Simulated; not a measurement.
## Single-point calculation of Bi2S2O

System: Bi2S2O (5 atoms in the cell).
Method: DFT PBEsol, scalar-relativistic, plane waves, PAW, no spin polarisation.

The structure was built on a prototype by a generator; it need not be a known phase. It belongs to a series of runs on one base structure; here: ThCr2Si2 type (I4/mmm, No. 139). Figures and captions count atoms from 1; the log counts them from 0 in places.

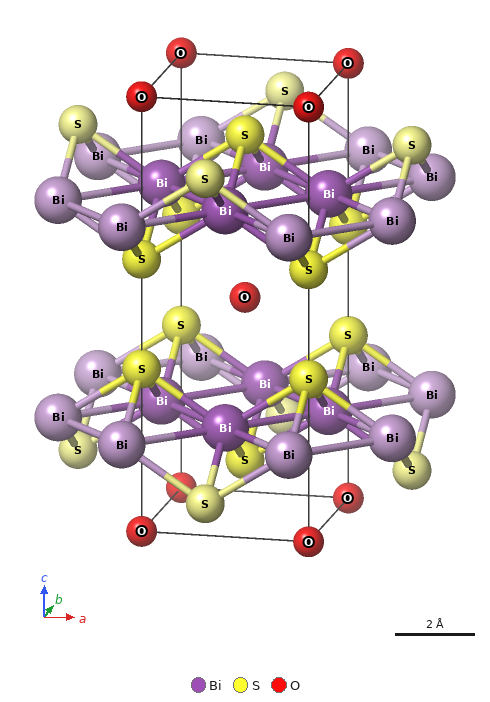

**Figure 1.** The input geometry (ball-and-stick view of the cell 2 times as large as that of the calculation, set on its symmetry axes, seen slightly off an axis; neighbours outside the cell are drawn fainter). An atom can appear more than once, as a periodic image.

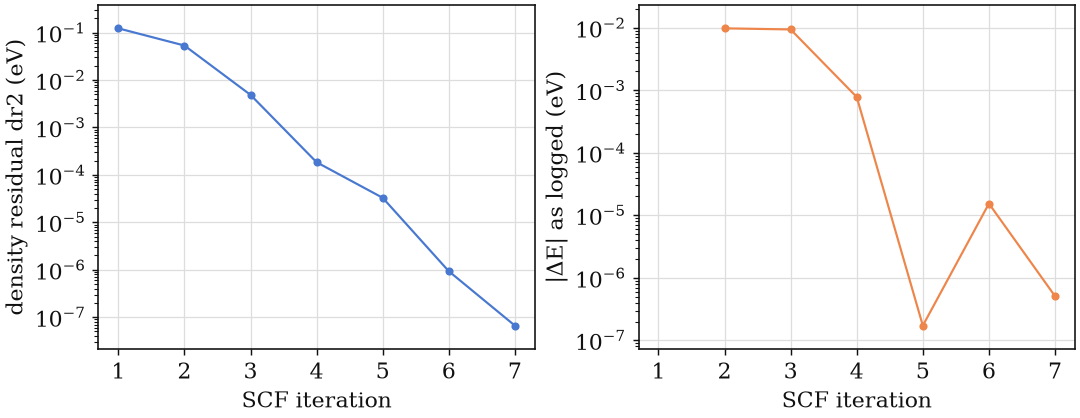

**Figure 2.** Convergence of the self-consistent field: density residual dr2 and size of the energy change against the SCF iteration. The residual falls at every step.

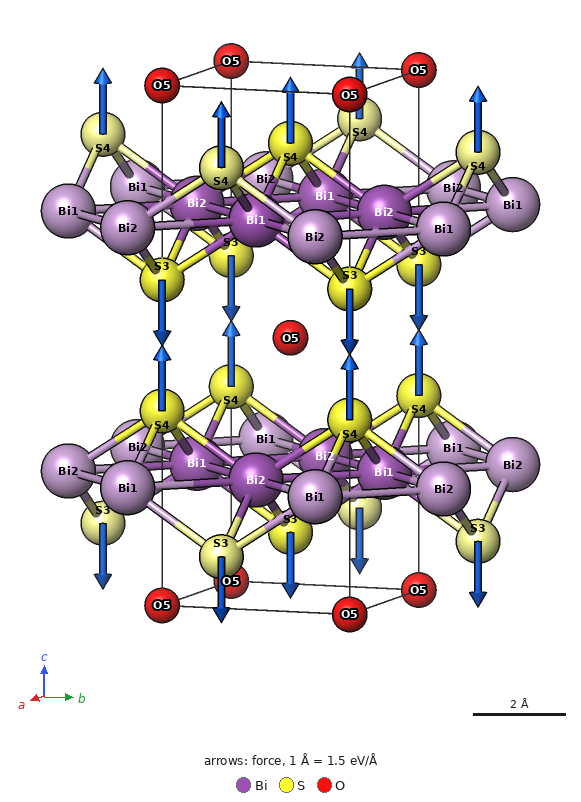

**Figure 3.** Forces on the atoms as blue arrows (ball-and-stick view of the cell 2 times as large as that of the calculation, set on its symmetry axes, seen slightly off an axis; neighbours outside the cell are drawn fainter; atoms are numbered from 1 in the order of the input). The largest act on S3, S4 (2.22 eV/Å). The geometry is not a stationary point of this energy.

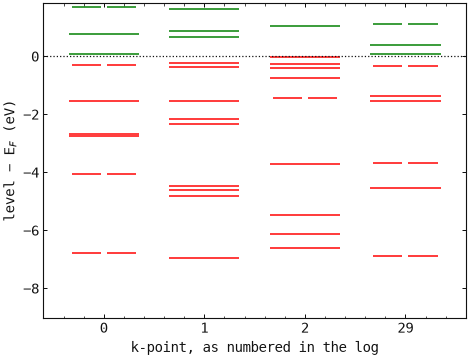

**Figure 4.** Kohn–Sham levels near the Fermi level (dotted) at the few k-points that the log prints; levels within 0.02 eV of each other stand side by side. The system is metallic on the full mesh.

The input that produced these results follows, with the program's output.

### Input file
```yaml
crystal:
  lattice:
    - [-2.1806977408, 2.1806977408, 5.7216326863]
    - [2.1806977408, -2.1806977408, 5.7216326863]
    - [2.1806977408, 2.1806977408, -5.7216326863]
  atoms:
    - { symbol: Bi, position: [0.25, 0.75, 0.5] }
    - { symbol: Bi, position: [0.75, 0.25, 0.5] }
    - { symbol: S, position: [0.626, 0.626, 0.0] }
    - { symbol: S, position: [0.374, 0.374, 0.0] }
    - { symbol: O, position: [0.0, 0.0, 0.0] }
basis:
  ecutwfc: 420
kpoints:
  mp_grid: { grid: [6, 6, 6] }
hamiltonian:
  xc: pbesol
scf:
  occupations: { method: gaussian, width: 0.1 }
  lower_state_search: "off"
output:
  forces: true
  stress: true
  eigenvalues: true
```

Launched with:
```bash
dft run input.yaml --threads 1 --pin off --max-ram 2560MiB --backend cpu --events-out ev --progress --plain --runs-dir out
```

### The program's output
```
basis.fft_grid_basis auto: the FFT boxes are laid along the combinations [[1, 0, 1], [0, 1, 1], [0, 0, 1]] of the cell's own vectors, 4.361, 4.361 and 6.500 Å long. The dense box has 30×30×45 points. Along the cell's own vectors, as sized, it would have 45×45×45, 2.25 times as many. Of the 16 symmetry operations that the crystal satisfies within crystal.symmetry.tolerance (time reversal apart; of a slab, those that keep its plane) the dense box along the cell's own vectors carries 16, and the one as laid loses 12 of those. basis.fft_grid_basis: typed keeps the cell's own vectors: state it where this run's energies or levels are differenced outside the engine with another run's, or held beside a run that keeps those vectors.
Engine: dft, aarch64-unknown-linux-gnu
Pseudopotentials: kind: paw
Pseudopotential: Bi, paw, valence charge 15, recommended cutoff 420 eV (normal), Bi.paw
Pseudopotential: S, paw, valence charge 6, recommended cutoff 420 eV (normal), S.paw
Pseudopotential: O, paw, valence charge 6, recommended cutoff 420 eV (normal), O.paw
Functional definition: PBEsol
  exchange = pbesol_x
  correlation = pbesol_c
Crystal: 5 atoms, lattice volume = 108.836 Å³
Basis set: ecut = 420 eV, 2115 PW (Γ), FFT grids on a1+a3, a2+a3, a3, exchange–correlation on 60×60×90 points (8 copies of the dense FFT grid, shifted against one another)
Bands: 29, of which v1, the nominal top of the filled ones, is band 24 counted from 1 (23 counted from 0)
Symmetry: 16 space group operations
Space group: I4/mmm (ITA 139), of the structure as read, at distance tolerance 4.8e-5 Å
k-points: 30 of 216
Non-local potential: Bi, projectors of the file, l = 0: 2, l = 1: 2, l = 2: 2, l = 3: 2
Non-local potential: S, projectors of the file, l = 0: 2, l = 1: 2, l = 2: 2
Non-local potential: O, projectors of the file, l = 0: 2, l = 1: 2, l = 2: 1
PAW form: soft (Blöchl's): semilocal exchange-correlation on the pseudo side does not see the compensation charge
PAW frozen core: Bi, regenerated for the run's functional, and the local potential with it (the file was generated under x = pbe(κ = 0.804, μ = 0.2195149727645171), c = pbe(β = 0.06672455060314922))
PAW frozen core: S, regenerated for the run's functional, and the local potential with it (the file was generated under x = pbe(κ = 0.804, μ = 0.2195149727645171), c = pbe(β = 0.06672455060314922))
PAW frozen core: O, regenerated for the run's functional, and the local potential with it (the file was generated under x = pbe(κ = 0.804, μ = 0.2195149727645171), c = pbe(β = 0.06672455060314922))
PAW one-centre angular grid: Bi, 590 points (default); XC on 64 Gauss nodes
PAW one-centre angular grid: S, 110 points (default); XC on 64 Gauss nodes
PAW one-centre angular grid: O, 110 points (default); XC on 64 Gauss nodes
Initial density: superposition of atomic densities (neutral atoms: chi_scale 0, normalization atom), corrected by the library's trained network
Initial wavefunctions: pseudopotential atomic-orbital guess
Functional: x = pbesol(κ = 0.804, μ = 0.12345679012345678), c = pbesol(β = 0.046)
SCF iter   1: F=—  HF=-26807.448942 eV  |F-HF|=—  |Δ(HF+E_count)|=         —  Δρ=6.58e-3  dr2=1.23e-1  ethr=1.77e-3  ⟨swp⟩=8.2  Hψ=4159  notcnv=0
preconditioner: auto → LDOS  [metal: Δε(μ)=0.088 eV  Ē_g=15.601 eV  σ=0.100 eV  W_gap=0.43  n_scr=32 (ndim 8)  ℏωp=24.7 eV  f_vac=0.025  D(μ)=1.54/eV (n_scr^D=10)  β→1.0]
SCF iter   2: F=—  HF=-26807.439155 eV  |F-HF|=—  |Δ(HF+E_count)|=   9.79e-3  Δρ=5.09e-3  dr2=5.34e-2  ethr=2.56e-4  ⟨swp⟩=2.1  Hψ=1508  notcnv=0  defer=16
SCF iter   3: F=—  HF=-26807.429757 eV  |F-HF|=—  |Δ(HF+E_count)|=   9.40e-3  Δρ=1.35e-3  dr2=4.87e-3  ethr=1.11e-4  ⟨swp⟩=2.0  Hψ=1119  notcnv=0  defer=16
SCF iter   4: F=—  HF=-26807.428977 eV  |F-HF|=—  |Δ(HF+E_count)|=   7.80e-4  Δρ=3.18e-4  dr2=1.85e-4  ethr=1.02e-5  ⟨swp⟩=2.0  Hψ=1115  notcnv=0  defer=16
SCF iter   5: F=—  HF=-26807.428977 eV  |F-HF|=—  |Δ(HF+E_count)|=   1.72e-7  Δρ=1.68e-4  dr2=3.29e-5  ethr=3.85e-7  ⟨swp⟩=2.0  Hψ=1186  notcnv=0  defer=16
SCF iter   6: F=—  HF=-26807.428992 eV  |F-HF|=—  |Δ(HF+E_count)|=   1.54e-5  Δρ=3.34e-5  dr2=9.32e-7  ethr=6.85e-8  ⟨swp⟩=2.0  Hψ=971  notcnv=0  defer=5
SCF iter   7: F=-26807.428993 eV  HF=-26807.428993 eV  |F-HF|=4.94e-8  |Δ(HF+E_count)|=   5.09e-7  Δρ=8.16e-6  dr2=6.65e-8  ethr=2.08e-10  ⟨swp⟩=9.0  Hψ=4423  notcnv=0
SCF 1 converged in 7 iterations: F = -26807.428993 eV  dr2 = 6.65e-8
  greatest PAW one-centre occupation: 0.989 electrons in one spin orbital (limit 2), on the Bi atom at site 1 (counted from 0), in its partial waves of l = 2
SCF converged after 7 iterations
Free energy (F): -26807.428993 eV
Harris-Foulkes:  -26807.428993 eV  (|F-HF|=4.94e-8)
Internal energy: -26807.420385 eV  (E = F + TS)
E sigma→0 (E₀):  -26807.424689 eV
Entropy (-TS):   -0.008608 eV (-1.722 meV/atom)
Fermi energy:    9.146127 eV
--- Per-component energies (eV) ---
  E_band       = -227.515347
  E_kinetic    = 996.302040
  E_local      = -4046.881909  (includes V_loc(G=0)·N_el)
  E_nonlocal   = 1236.394024
  E_hartree    = 1381.768309
  E_xc         = -569.862746
  E_vxc        = -561.354926  (∫ρ·V_xc dr)
  E_paw        = -22336.125316  (= ΣΔE_a)
  E_vpaw       = -615.516274  (= ΣTr[D̂ρ^β])
  E_aug_tail   = 0.001292  (compensation charges beyond the density's cutoff)
  E_ewald      = -3469.354768
  E_core_change = 0.338691  (= ΣΔE_core)
  E_smearing   = -0.008608  (= −TS)
  E_closure    = -0.000000  (closes the sum)
  Σ components = -26807.428993   (vs F -26807.428993, Δ=0.00e0)
--- Forces (eV/Å), atoms counted from 1 ---
  atom   1  Bi    -0.00000000    -0.00000000    -0.00000000
  atom   2  Bi     0.00000000     0.00000000     0.00000000
  atom   3  S     -0.00000000    -0.00000000    -2.21532699
  atom   4  S      0.00000000     0.00000000     2.21532699
  atom   5  O      0.00000000     0.00000000     0.00000000
  max |Σ_I F_I| component: 8.67e-18 eV/Å
--- Stress (GPa, compression-positive) ---
       25.488030      -0.000000       0.000000
       -0.000000      25.488030      -0.000000
        0.000000      -0.000000      -0.475441
  P = ⅓ Tr σ = 16.8335 GPa (168.335 kbar)
--- Band table (eV; the first three rows and the last of 30) ---
  k-point 0: bands = ["-15.1887", "-15.0680", "-14.8542", "-14.8051", "-14.8051", "-14.6393", "-14.6393", "-14.6269", "-14.5400", "-14.4445", "-7.9297", "-5.6677", "-4.4351", "-0.9380", "-0.2307", "2.3624", "2.3624", "5.0919", "5.0919", "6.3920", "6.4749", "7.6024", "8.8476", "8.8476", "9.2389", "9.9205", "10.8302", "10.8302", "13.1287"]
  k-point 1: bands = ["-15.1149", "-15.0048", "-14.8255", "-14.7932", "-14.7605", "-14.6933", "-14.6674", "-14.6357", "-14.6140", "-14.5055", "-7.5291", "-5.6667", "-4.4931", "-1.6912", "-1.2647", "2.1976", "4.3238", "4.5359", "4.6874", "6.7978", "6.9796", "7.6003", "8.7930", "8.9188", "9.8083", "10.0296", "10.7656", "10.9796", "11.0196"]
  k-point 2: bands = ["-15.0225", "-14.8788", "-14.8670", "-14.8505", "-14.7940", "-14.7540", "-14.6629", "-14.6318", "-14.6222", "-14.5256", "-6.3870", "-5.6584", "-4.6699", "-3.0071", "-2.2959", "2.5414", "3.0067", "3.6702", "5.4433", "7.7009", "7.7014", "8.3845", "8.7483", "8.8865", "9.1288", "10.1844", "11.5830", "12.0344", "12.1014"]
  k-point 29: bands = ["-15.1887", "-15.0685", "-14.8539", "-14.8049", "-14.8049", "-14.6394", "-14.6394", "-14.6269", "-14.5402", "-14.4444", "-7.7693", "-5.8661", "-4.7753", "-0.2437", "0.0287", "2.2437", "2.2437", "4.5968", "5.4702", "5.4702", "7.6035", "7.7941", "8.7971", "8.7971", "9.2179", "9.5402", "10.2550", "10.2550", "13.1835"]
```

### Key numbers

| quantity | value |
| --- | --- |
| outcome | converged |
| space group (tolerance 0.01 Å) | I4/mmm (139) |
| electrons treated | 48 |
| free energy | −26807.4290 eV |
| Fermi energy | 9.146 eV |
| gap on the k-point mesh | none (metallic) |
| pressure | 16.83 GPa |
| largest force (length of the vector) | 2.215 eV/Å |
| hardware | 1 thread of Arm Neoverse V1, 24 GiB of memory available, shared host |
| wall time | 5.7 s |
| peak memory | 0.38 GiB |

### Remarks

Spin–orbit coupling is left out, which matters for Bi.
